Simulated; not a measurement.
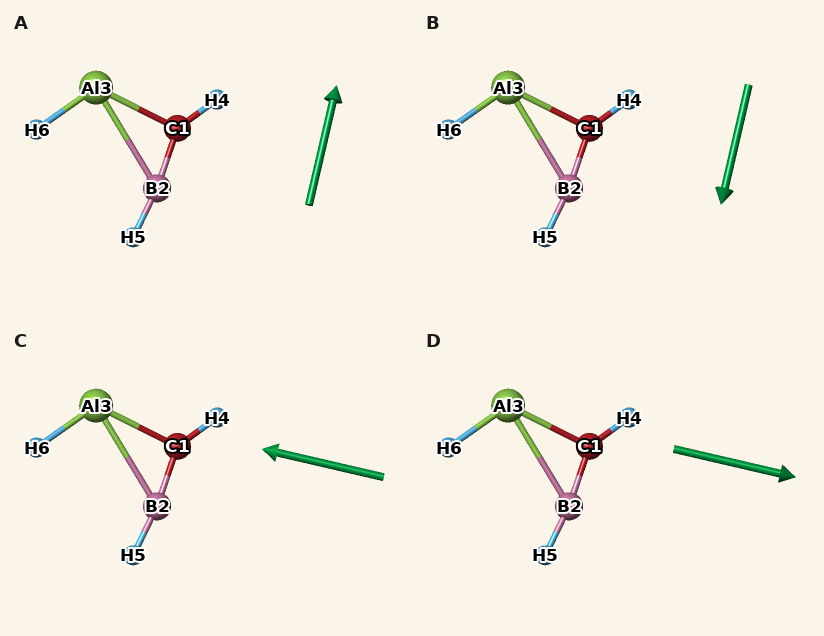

The same molecule four times, each with an arrow. Charge 0, doublet. The computed structure is the end point of a PBE0-D4/def2-TZVP optimisation. No frequency run is at hand to confirm it as a minimum. Properties computed with UKS PBE0-D4/def2-TZVP.

Which arrow points along the dipole moment, from the negative to the positive end?

Answer. A. The dipole moment is 0.38 D; it points from the side of H5 to the side of H4 (the outermost atoms at the two ends).

Timing: the PBE0-D4/def2-TZVP run behind this (6 atoms in its input) took 17 s of wall time on 2 threads of Arm Neoverse V2. The host was shared, so the time is rough. The program was a development build.
